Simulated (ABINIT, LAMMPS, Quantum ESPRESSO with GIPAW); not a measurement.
# NMR parameters of a model of amorphous boron-doped silica, Si11B2O25

Which local units give which NMR lines? A small periodic model is made and every site computed. The system is an amorphous boron-doped silica of 38 atoms, Si11B2O25.

### Step 1. Melt and quench

A glass has no crystal structure to start from, so one is made by melting and cooling.

11 SiO2 and 1 B2O3 are placed at random in a cube, melted at 2600 K and cooled at 50 K/ps under a pair potential with partial charges, then annealed from 600 K and put through a short minimisation. The parameters are a working set for making starting structures, not a validated force field for this composition.

glass.data reads:

```
glass

38 atoms
3 atom types

0 8.2938 xlo xhi
0 8.2938 ylo yhi
0 8.2938 zlo zhi

Masses

1 28.085 # Si
2 10.810 # B
3 15.999 # O

Atoms # charge

1 1 1.8900 0.9162 2.5744 5.4836
2 1 1.8900 3.7642 4.9489 6.1342
3 1 1.8900 1.5462 3.1441 2.9128
4 1 1.8900 0.4245 7.0857 6.3746
5 1 1.8900 6.6517 4.7970 3.2792
6 1 1.8900 8.1938 5.8268 1.9097
7 1 1.8900 2.9791 0.6474 3.8138
8 1 1.8900 4.4237 3.3009 1.2486
9 1 1.8900 0.3372 1.6151 2.9150
10 1 1.8900 6.8124 2.7645 7.7939
11 1 1.8900 4.3871 7.1857 1.9850
12 2 1.4175 3.0109 1.7446 0.7498
13 2 1.4175 3.5168 6.2471 7.7266
14 3 -0.9450 6.7176 2.7317 1.8389
15 3 -0.9450 5.4390 5.6757 4.9035
16 3 -0.9450 1.9482 8.0198 6.6454
17 3 -0.9450 7.3303 5.1668 6.5991
18 3 -0.9450 7.6737 2.6296 4.5952
19 3 -0.9450 6.8285 8.0708 3.2231
20 3 -0.9450 5.0044 3.5757 7.3825
21 3 -0.9450 6.4815 3.3790 5.9805
22 3 -0.9450 0.6099 4.6154 7.6478
23 3 -0.9450 8.2392 1.1743 5.9886
24 3 -0.9450 0.7969 0.3215 0.4976
[... 11 lines left out ...]
36 3 -0.9450 1.9245 3.5091 0.3954
37 3 -0.9450 7.4339 0.7676 1.8988
38 3 -0.9450 5.5067 5.3571 0.7221
```

in.glass reads:

```
units metal
atom_style charge
boundary p p p
read_data glass.data
pair_style hybrid/overlay coul/dsf 0.25 8.0 buck 7.0 pedone 4.0
pair_coeff * * coul/dsf
pair_coeff 1 1 pedone 0.0 1.0 1.0 20.0 # short-range wall
pair_coeff 1 2 buck 337.7 0.29 0.0 # Si-B
pair_coeff 1 2 pedone 0.0 1.0 1.0 20.0 # short-range wall
pair_coeff 1 3 buck 50306.1 0.161 46.2978 # Si-O
pair_coeff 1 3 pedone 0.0 1.0 1.0 0.3 # short-range wall
pair_coeff 2 2 buck 484.4 0.35 0.0 # B-B
pair_coeff 2 2 pedone 0.0 1.0 1.0 20.0 # short-range wall
pair_coeff 2 3 buck 206941.81 0.124 35.0018 # B-O
pair_coeff 2 3 pedone 0.0 1.0 1.0 0.3 # short-range wall
pair_coeff 3 3 buck 9022.79 0.265 85.0921 # O-O
pair_coeff 3 3 pedone 0.0 1.0 1.0 30.0 # short-range wall
neigh_modify every 1 delay 0 check yes one 4000
minimize 1e-6 1e-6 300 3000
reset_timestep 0
timestep 0.001
velocity all create 2600 5013 mom yes rot yes
thermo_style custom step temp pe press vol density
thermo 5000
fix 1 all nvt temp 2600 2600 0.1
run 20000
unfix 1
timestep 0.002
thermo 1916
dump 1 all custom 4600 quench.dump id type xs ys zs
dump_modify 1 sort id
fix 2 all nvt temp 2600 300 0.1
run 23000
unfix 2
undump 1
thermo 2500
fix 3 all nvt temp 600 300 0.1
run 15000
unfix 3

minimize 1e-10 1e-8 2000 20000
write_dump all custom final.dump id type xs ys zs modify sort id
```

Started as:

```console
lmp -in in.glass -log none -nocite
```

Log:

```text
LAMMPS
  orthogonal box = (0 0 0) to (8.2938 8.2938 8.2938)
  38 atoms
   Step          Temp          E_pair         E_mol          TotEng         Press
         0   0             -162.59039      0             -162.59039      390513.41
       230   0             -452.40759      0             -452.40759     -33112.273
230 steps with 38 atoms
Minimization stats:
  Stopping criterion = energy tolerance
  Energy initial, next-to-last, final =
     -162.590385428422  -452.407285891974  -452.407587301282
   Step          Temp          PotEng         Press          Volume        Density
         0   2600          -452.40759     -9831.4604      570.5066       2.1263093
      5000   2632.8563     -442.17183      17212.347      570.5066       2.1263093
     10000   2898.4141     -445.2988       25178.457      570.5066       2.1263093
     15000   1860.9756     -444.05345     -6707.9743      570.5066       2.1263093
     20000   2496.7365     -442.39581      11937.574      570.5066       2.1263093
20000 steps with 38 atoms
   Step          Temp          PotEng         Press          Volume        Density
     20000   2496.7365     -442.39581      11937.574      570.5066       2.1263093
     21076   2653.7803     -444.81982      41530.257      570.5066       2.1263093
     22992   2409.6352     -444.21077     -10056.461      570.5066       2.1263093
     24908   2229.4949     -445.33094      35090.971      570.5066       2.1263093
     26824   2522.5238     -450.61397     -12681.867      570.5066       2.1263093
     28740   1620.8036     -449.65934      5108.9859      570.5066       2.1263093
     30656   1405.6433     -449.56486     -14151.019      570.5066       2.1263093
     32572   1418.8982     -451.66882      8995.2838      570.5066       2.1263093
     34488   1123.025      -451.36094     -27969.491      570.5066       2.1263093
     36404   1004.5829     -452.78948     -15401.794      570.5066       2.1263093
     38320   826.93212     -454.00086     -10218.225      570.5066       2.1263093
     40236   674.04255     -454.66494     -8795.178       570.5066       2.1263093
     42152   383.96047     -455.77732     -7646.6126      570.5066       2.1263093
     43000   308.92599     -456.07753     -29724.499      570.5066       2.1263093
23000 steps with 38 atoms
   Step          Temp          PotEng         Press          Volume        Density
     43000   308.92599     -456.07753     -29724.499      570.5066       2.1263093
     45000   521.66488     -454.8122      -36749.083      570.5066       2.1263093
     47500   401.01453     -455.60201     -9728.4291      570.5066       2.1263093
     50000   386.85055     -455.23952     -4394.8161      570.5066       2.1263093
     52500   314.17522     -455.40706     -32658.913      570.5066       2.1263093
     55000   408.65415     -455.80898     -22289.285      570.5066       2.1263093
     57500   347.51544     -456.20501     -23696.156      570.5066       2.1263093
     58000   264.08573     -456.14662     -14656.874      570.5066       2.1263093
15000 steps with 38 atoms
   Step          Temp          PotEng         Press          Volume        Density
     58000   264.08573     -456.14662     -14656.874      570.5066       2.1263093
     58027   264.08573     -457.65561     -20004.533      570.5066       2.1263093
27 steps with 38 atoms
Minimization stats:
  Stopping criterion = linesearch alpha is zero
  Energy initial, next-to-last, final =
      -456.14662196987  -457.655614937658  -457.655614937658
```

### Step 2. DFT relaxation

Shieldings move by ppm for hundredths of an ångström, so the atoms must first be relaxed by DFT. Cell and atoms are free.

This step: DFT, PBE, plane-wave PAW (pslibrary 1.0.0 recipes), relaxation (Quantum ESPRESSO with GIPAW 8.0dev (patched build)).

relax.in reads:

```
&control
  calculation = 'vc-relax'
  prefix = 'x'
  outdir = './tmp/'
  pseudo_dir = './'
  nstep = 90
  forc_conv_thr = 0.00194477
  etot_conv_thr = 2.0d-04
/
&system
  ibrav = 0
  nat = 38
  ntyp = 3
  ecutwfc = 50
  ecutrho = 330
  nbnd = 100
  nosym = .true.
/
&electrons
  conv_thr = 1.0d-06
  mixing_beta = 0.6
  electron_maxstep = 100
/
&ions
/
&cell
  press_conv_thr = 3
/
ATOMIC_SPECIES
  Si 28.085 Si.pbe-n-kjpaw_psl.1.0.0-gipaw.UPF
  B 10.810 B.pbe-n-kjpaw_psl.1.0.0-gipaw.UPF
  O 15.999 O.pbe-n-kjpaw_psl.1.0.0-gipaw.UPF
CELL_PARAMETERS angstrom
  8.29380000 0.00000000 0.00000000
  0.00000000 8.29380000 0.00000000
  0.00000000 0.00000000 8.29380000
ATOMIC_POSITIONS crystal
  Si 0.81539200 0.16102300 0.85422900
  Si 0.53484600 0.39773700 0.84313000
  Si 0.45030600 0.31381600 0.50073400
  Si 0.94457100 0.84523500 0.74462200
  Si 0.96478900 0.88131700 0.38804700
  Si 0.18406000 0.66885400 0.16400500
  Si 0.50354900 0.09911200 0.03361100
  Si 0.73169800 0.63936200 0.01314000
  Si 0.59863300 0.99119200 0.38340300
  Si 0.99385100 0.36464500 0.09215400
  Si 0.52055400 0.64920000 0.33913500
  B 0.13620100 0.18777300 0.36457700
  B 0.25945400 0.89785500 0.89985300
  O 0.83078600 0.47593400 0.07177400
  O 0.54432800 0.46737600 0.41466100
  O 0.13224400 0.88765200 0.79154400
  O 0.94463000 0.78051900 0.55806700
  O 0.85892300 0.02254300 0.72545700
  O 0.79196300 0.96838700 0.34767700
  O 0.58289100 0.57980000 0.89497200
  O 0.70717600 0.31152600 0.78938300
  O 0.25354000 0.79061500 0.02872300
  O 0.56002700 0.14866400 0.49576200
  O 0.09897900 0.02770900 0.40232700
  O 0.41985300 0.37219300 0.68736500
  O 0.02719000 0.75491100 0.24904500
  O 0.97306500 0.22841100 0.95075500
  O 0.13681000 0.49883100 0.07820200
  O 0.85374100 0.74592600 0.89346800
  O 0.54488600 0.81207100 0.45009000
  O 0.69247000 0.07257600 0.98199600
  O 0.49450000 0.03235100 0.21773400
  O 0.47857400 0.29379500 0.00272000
  O 0.38067700 0.01342900 0.90570300
  O 0.32936800 0.64577700 0.29185200
  O 0.27742500 0.26304700 0.41705500
  O 0.03136600 0.27054000 0.26116100
  O 0.63607500 0.68948700 0.18078500
K_POINTS gamma
```

Started as:

```console
mpirun -np 4 pw.x -in relax.in > relax.out
```

Log:

```text
gamma-point specific algorithms are used

     bravais-lattice index     =            0
     lattice parameter (alat)  =      15.6730  a.u.
     unit-cell volume          =    3849.9694 (a.u.)^3
     number of atoms/cell      =           38
     number of atomic types    =            3
     number of electrons       =       200.00
     number of Kohn-Sham states=          100
     kinetic-energy cutoff     =      50.0000  Ry
     charge density cutoff     =     330.0000  Ry
     scf convergence threshold =      1.0E-06
     mixing beta               =       0.6000
     number of iterations used =            8  plain     mixing
     energy convergence thresh.=      2.0E-04
     force convergence thresh. =      1.9E-03
     press convergence thresh. =      3.0E+00
     Exchange-correlation= SLA-PW-PBX-PBC
                           (   1   4   3   4   0   0   0)
     nstep                     =           90

     celldm(1)=  15.673011  celldm(2)=   0.000000  celldm(3)=   0.000000
     celldm(4)=   0.000000  celldm(5)=   0.000000  celldm(6)=   0.000000

     crystal axes: (cart. coord. in units of alat)
               a(1) = (   1.000000   0.000000   0.000000 )
               a(2) = (   0.000000   1.000000   0.000000 )
               a(3) = (   0.000000   0.000000   1.000000 )

     reciprocal axes: (cart. coord. in units 2 pi/alat)
               b(1) = (  1.000000  0.000000  0.000000 )
               b(2) = (  0.000000  1.000000  0.000000 )
               b(3) = (  0.000000  0.000000  1.000000 )
[...]
atomic species   valence    mass     pseudopotential
     Si                4.00    28.08500     Si( 1.00)
     B                 3.00    10.81000     B ( 1.00)
     O                 6.00    15.99900     O ( 1.00)

     No symmetry found

   Cartesian axes

     site n.     atom                  positions (alat units)
         1        Si     tau(   1) = (   0.8153920   0.1610230   0.8542290  )
         2        Si     tau(   2) = (   0.5348460   0.3977370   0.8431300  )
         3        Si     tau(   3) = (   0.4503060   0.3138160   0.5007340  )
         4        Si     tau(   4) = (   0.9445710   0.8452350   0.7446220  )
         5        Si     tau(   5) = (   0.9647890   0.8813170   0.3880470  )
         6        Si     tau(   6) = (   0.1840600   0.6688540   0.1640050  )
         7        Si     tau(   7) = (   0.5035490   0.0991120   0.0336110  )
         8        Si     tau(   8) = (   0.7316980   0.6393620   0.0131400  )
         9        Si     tau(   9) = (   0.5986330   0.9911920   0.3834030  )
        10        Si     tau(  10) = (   0.9938510   0.3646450   0.0921540  )
        11        Si     tau(  11) = (   0.5205540   0.6492000   0.3391350  )
        12        B      tau(  12) = (   0.1362010   0.1877730   0.3645770  )
        13        B      tau(  13) = (   0.2594540   0.8978550   0.8998530  )
        14        O      tau(  14) = (   0.8307860   0.4759340   0.0717740  )
        15        O      tau(  15) = (   0.5443280   0.4673760   0.4146610  )
        16        O      tau(  16) = (   0.1322440   0.8876520   0.7915440  )
        17        O      tau(  17) = (   0.9446300   0.7805190   0.5580670  )
        18        O      tau(  18) = (   0.8589230   0.0225430   0.7254570  )
        19        O      tau(  19) = (   0.7919630   0.9683870   0.3476770  )
[...]
36        O      tau(  36) = (   0.2774250   0.2630470   0.4170550  )
        37        O      tau(  37) = (   0.0313660   0.2705400   0.2611610  )
        38        O      tau(  38) = (   0.6360750   0.6894870   0.1807850  )

     number of k points=     1
                       cart. coord. in units 2pi/alat
[...]
Dense  grid:   194784 G-vectors     FFT dimensions: (  96,  96,  96)

     Smooth grid:    91866 G-vectors     FFT dimensions: (  72,  72,  72)

     Check: negative core charge=   -0.000003

     Initial potential from superposition of free atoms

     starting charge     199.9932, renormalised to     200.0000
     Starting wfcs are  152 randomized atomic wfcs

     Self-consistent Calculation
[...]
negative rho (up, down):  4.977E-05 0.000E+00
[...]
negative rho (up, down):  2.298E-06 0.000E+00
[...]
negative rho (up, down):  6.534E-05 0.000E+00
[...]
negative rho (up, down):  4.671E-05 0.000E+00
[...]
negative rho (up, down):  3.017E-05 0.000E+00
[...]
negative rho (up, down):  2.881E-05 0.000E+00
[...]
[... 511 further iterations ...]
[...]
negative rho (up, down):  1.297E-04 0.000E+00

     End of self-consistent calculation
     [one-electron energies left out]
[...]
total all-electron energy =    -10246.836557 Ry
[...]
The total energy is the sum of the following terms:
[...]
one-center paw contrib.   =    -640.97199944 Ry

     convergence has been achieved in  26 iterations

     negative rho (up, down):  1.297E-04 0.000E+00

     Forces acting on atoms (cartesian axes, Ry/au):
[...]
Total force =     0.007648     Total SCF correction =     0.000057

     Computing stress (Cartesian axis) and pressure

     negative rho (up, down):  1.297E-04 0.000E+00
          total   stress  (Ry/bohr**3)                   (kbar)     P=        0.53
   0.00000076   0.00000099  -0.00000361            0.11        0.15       -0.53
   0.00000099   0.00000711  -0.00000048            0.15        1.05       -0.07
  -0.00000361  -0.00000048   0.00000303           -0.53       -0.07        0.45

     Rough estimate of the error that the scf leaves in this stress (largest component):     0.04 kbar

     XML data file, charge density, pseudopotentials, collected wavefunctions

   JOB DONE.
```

Elapsed: 26 min, on 4 MPI ranks of Arm Neoverse V2, shared host; peak memory 1.1 GiB.

Relaxation path (22 of 47):

| step | energy less that of the first step (eV) | largest force (eV/Å) | volume (Å³) |
| --- | --- | --- | --- |
| 1 | 0.0000 | 1.9715 | 570.51 |
| 3 | -0.7157 | 1.2427 | 555.78 |
| 5 | -0.9093 | 0.6101 | 551.51 |
| 8 | -1.0775 | 0.3983 | 544.54 |
| 10 | -1.1339 | 0.3381 | 541.15 |
| 12 | -1.1772 | 0.2482 | 540.53 |
| 14 | -1.2207 | 0.2648 | 540.07 |
| 16 | -1.2638 | 0.2415 | 539.59 |
| 19 | -1.3297 | 0.2435 | 540.90 |
| 21 | -1.3757 | 0.3362 | 542.59 |
| 23 | -1.4209 | 0.3332 | 543.76 |
| 25 | -1.4714 | 0.3461 | 544.70 |
| 27 | -1.5233 | 0.6893 | 546.28 |
| 29 | -1.5763 | 0.3382 | 547.25 |
| 32 | -1.6477 | 0.2429 | 550.94 |
| 34 | -1.6847 | 0.2378 | 551.86 |
| 36 | -1.7118 | 0.3252 | 553.94 |
| 38 | -1.7320 | 0.1361 | 554.98 |
| 40 | -1.7474 | 0.1554 | 555.85 |
| 43 | -1.7629 | 0.0839 | 556.92 |
| 45 | -1.7680 | 0.0566 | 557.12 |
| 47 | -1.7565 | 0.0559 | 557.26 |

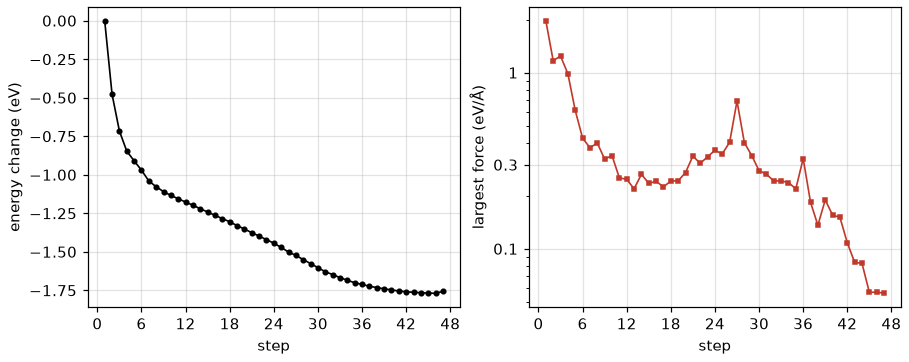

Energy and largest force along the relaxation.

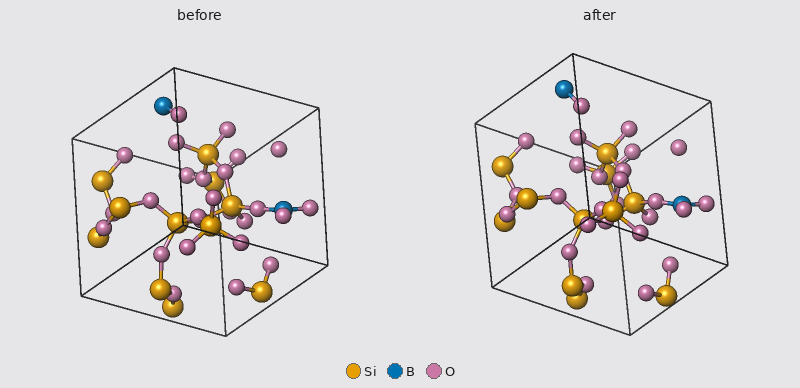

Before and after, at one scale. Bonds to atoms that aren't drawn are left out.

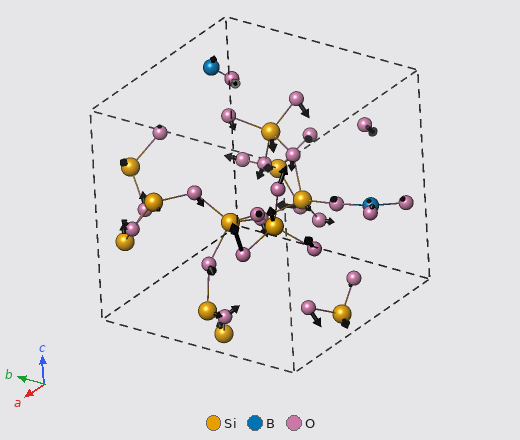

Displacements in the relaxation, exaggerated, measured against the changing cell; the longest in the cell stands for 1.02 Å. Bonds to atoms that aren't drawn are left out. Some periodic images of atoms are drawn too.

| cell as run | before | after | change |
| --- | --- | --- | --- |
| a (Å) | 8.294 | 8.168 | -1.5 % |
| b (Å) | 8.294 | 8.014 | -3.4 % |
| c (Å) | 8.294 | 8.562 | +3.2 % |
| α (°) | 90.00 | 84.33 | -6.3 % |
| β (°) | 90.00 | 89.54 | -0.5 % |
| γ (°) | 90.00 | 92.26 | +2.5 % |
| volume (Å³/atom) | 15.01 | 14.66 | -2.3 % |

The atoms that moved most (Å, as changes of fractional coordinates times the final cell):

| atom | dx | dy | dz | length |
| --- | --- | --- | --- | --- |
| O22 | -0.603 | 0.717 | 0.392 | 1.015 |
| O18 | 0.603 | 0.220 | 0.263 | 0.694 |
| O34 | 0.319 | -0.537 | 0.031 | 0.625 |
| O26 | -0.242 | -0.069 | 0.471 | 0.534 |
| O28 | -0.264 | 0.415 | 0.058 | 0.496 |
| O16 | 0.315 | -0.373 | 0.047 | 0.490 |
| Si6 | -0.310 | 0.310 | 0.215 | 0.488 |
| O33 | -0.017 | -0.287 | -0.385 | 0.480 |

The relaxed structure:

```cif
data_structure
_symmetry_space_group_name_H-M 'P 1'
_symmetry_Int_Tables_number 1
_cell_length_a 8.1676
_cell_length_b 8.0143
_cell_length_c 8.5624
_cell_angle_alpha 84.335
_cell_angle_beta 89.535
_cell_angle_gamma 92.263
_cell_volume 557.26
loop_
_atom_site_label
_atom_site_type_symbol
_atom_site_fract_x
_atom_site_fract_y
_atom_site_fract_z
_atom_site_occupancy
Si1 Si 0.84955 0.17427 0.86646 1
Si2 Si 0.55778 0.37773 0.80887 1
Si3 Si 0.44565 0.30329 0.48267 1
Si4 Si 0.97081 0.85012 0.76932 1
Si5 Si 0.95656 0.88833 0.41931 1
Si6 Si 0.14665 0.70556 0.18754 1
Si7 Si 0.52757 0.06949 0.01906 1
Si8 Si 0.71280 0.62051 0.99884 1
Si9 Si 0.59627 0.98534 0.37347 1
Si10 Si 0.98120 0.38536 0.10332 1
Si11 Si 0.50595 0.64631 0.30359 1
B12 B 0.12864 0.19629 0.36578 1
B13 B 0.25766 0.88860 0.92503 1
O14 O 0.79545 0.45512 0.09068 1
O15 O 0.54404 0.45390 0.37034 1
O16 O 0.16986 0.84145 0.79912 1
O17 O 0.93451 0.79022 0.59598 1
O18 O 0.93316 0.05004 0.75461 1
O19 O 0.79564 0.99125 0.36285 1
O20 O 0.58367 0.56560 0.86511 1
O21 O 0.74003 0.31191 0.76479 1
O22 O 0.18117 0.87648 0.07085 1
O23 O 0.53746 0.12395 0.48869 1
O24 O 0.10951 0.02763 0.41462 1
O25 O 0.43941 0.36659 0.65853 1
O26 O 0.99708 0.74271 0.30481 1
O27 O 0.99682 0.26573 0.95991 1
O28 O 0.10539 0.54982 0.08272 1
O29 O 0.85486 0.74458 0.90588 1
O30 O 0.54957 0.78633 0.42673 1
O31 O 0.72326 0.05759 0.98456 1
O32 O 0.50253 0.03529 0.20760 1
O33 O 0.47607 0.26018 0.95929 1
O34 O 0.41837 0.94677 0.91232 1
O35 O 0.31002 0.65597 0.28197 1
O36 O 0.25989 0.28620 0.41776 1
O37 O 0.01543 0.27555 0.26830 1
O38 O 0.60909 0.69912 0.13765 1
```

The last row is the closing SCF, with the plane waves laid anew for the final cell, so its energy isn't on the footing of the rows before.

### Step 3. Electric field gradients

Nuclei with spin above ½ feel the field gradient, which sets the width and offset of their lines. It is a ground-state property, so one SCF run gives it.

This step: DFT, PBE, plane-wave PAW (JTH 2.0), scalar-relativistic, field gradients, on the relaxed atoms.

run.abi reads:

```
acell 3*1.0 Angstrom
rprim
  8.16589977 -0.16464984 0.03543119
  -0.15697457 8.00261247 0.40283342
  0.04072756 0.41676594 8.55216397
natom 38
ntypat 3
znucl 14 5 8
typat 1 1 1 1 1 1 1 1 1 1 1 2 2 3 3 3 3 3 3 3 3 3 3 3 3 3 3 3 3 3 3 3 3 3 3 3 3 3
xred
  0.84954858 0.17426551 0.86645898
  0.55778412 0.37773235 0.80886621
[... 30 atom lines left out ...]
  0.47607111 0.26018207 -0.04071417
  0.41837048 -0.05323134 0.91231706
  0.31001628 0.65596965 0.28196801
  0.25989153 0.28620399 0.41776246
  0.01543338 0.27554775 0.26830406
  0.60908516 0.69911699 0.13764511
pseudos "Si_PBE_JTH.xml, B_PBE_JTH.xml, O_PBE_JTH.xml"
ecut 20
pawecutdg 40
pawovlp -1
kptopt 2
ngkpt 2 2 2
nshiftk 1
shiftk 0.5 0.5 0.5
nsym 1
chkprim 0
nband 100
occopt 1
nstep 60
tolvrs 1d-12
optforces 0
optstress 0
prtwf 0
prtden 0
prteig 0
prtebands 0
prtgsr 0
nucefg 2
quadmom 0.0 0.04059 -0.02558
```

Started as:

```console
mpirun -np 4 abinit run.abi > log
```

Log:

```text
[... echo of the input and SCF cycles left out ...]
Electric Field Gradient Calculation
[...]
atom :    1   typat :    1
[...]
Nuclear quad. mom. (barns) :    0.0000   Cq (MHz) :    0.0000   eta :    0.0000
[...]
atom :    2   typat :    1
[...]
Nuclear quad. mom. (barns) :    0.0000   Cq (MHz) :    0.0000   eta :    0.0000
[...]
atom :    3   typat :    1
[...]
Nuclear quad. mom. (barns) :    0.0000   Cq (MHz) :    0.0000   eta :    0.0000
[...]
atom :    4   typat :    1
[...]
Nuclear quad. mom. (barns) :    0.0000   Cq (MHz) :    0.0000   eta :    0.0000
[...]
atom :    5   typat :    1
[...]
Nuclear quad. mom. (barns) :    0.0000   Cq (MHz) :    0.0000   eta :    0.0000
[...]
atom :    6   typat :    1
[...]
Nuclear quad. mom. (barns) :    0.0000   Cq (MHz) :    0.0000   eta :    0.0000
[...]
atom :    7   typat :    1
[...]
Nuclear quad. mom. (barns) :    0.0000   Cq (MHz) :    0.0000   eta :    0.0000
[...]
atom :    8   typat :    1
[...]
Nuclear quad. mom. (barns) :    0.0000   Cq (MHz) :    0.0000   eta :    0.0000
[...]
atom :    9   typat :    1
[...]
Nuclear quad. mom. (barns) :    0.0000   Cq (MHz) :    0.0000   eta :    0.0000
[...]
atom :   10   typat :    1
[...]
Nuclear quad. mom. (barns) :    0.0000   Cq (MHz) :    0.0000   eta :    0.0000
[...]
atom :   34   typat :    3
[...]
Nuclear quad. mom. (barns) :   -0.0256   Cq (MHz) :   -5.2952   eta :    0.3843
[...]
atom :   35   typat :    3
[...]
Nuclear quad. mom. (barns) :   -0.0256   Cq (MHz) :   -5.4346   eta :    0.2554
[...]
atom :   36   typat :    3
[...]
Nuclear quad. mom. (barns) :   -0.0256   Cq (MHz) :   -6.0184   eta :    0.4987
[...]
atom :   37   typat :    3
[...]
Nuclear quad. mom. (barns) :   -0.0256   Cq (MHz) :   -6.0825   eta :    0.6155
[...]
atom :   38   typat :    3
[...]
Nuclear quad. mom. (barns) :   -0.0256   Cq (MHz) :   -5.7968   eta :    0.1752
[...]
```

The largest coupling is 6.4 MHz, on O29 (bridging Si-O-Si).

[end of part 1 of 3]

[Banner, clock, file and message-heading lines were taken out of the pw.x and gipaw.x logs.]

[Logs are printed without paths, hosts, clocks, repeated set-up lines and the standing remarks that a program may print on its own settings, such as how far it seeks lower states.]

[Hosts, paths, dates, database ids (printed as entryN), source tags and the programs' standing remarks are cut or masked in the printed files.]

[Where a shifted k mesh is named, it is that of the shielding runs; field gradients and relaxations by the unnamed code can have run on the unshifted mesh.]
